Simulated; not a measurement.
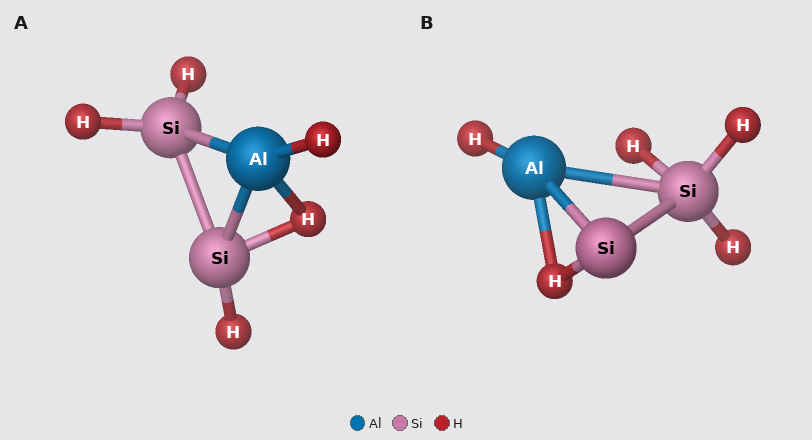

2 stationary structures of one formula. Geometries: PBE-D4/def2-SVP. Electronic energies: PBE-D4/def2-SVP, without zero-point energy. No frequency run is at hand to confirm each as a minimum. Each is one conformer, not always the lowest.

### Rank them by energy, lowest first.

B is lowest (C1); A lies 2.6 kcal/mol above it (C1).

Cost: of two timed runs behind this (inputs of 8 atoms), the shorter took 15 s of wall time and the longer 24 s, on 2 threads of Arm Neoverse V2. The hosts were shared, so the times are rough. The program was a development build.
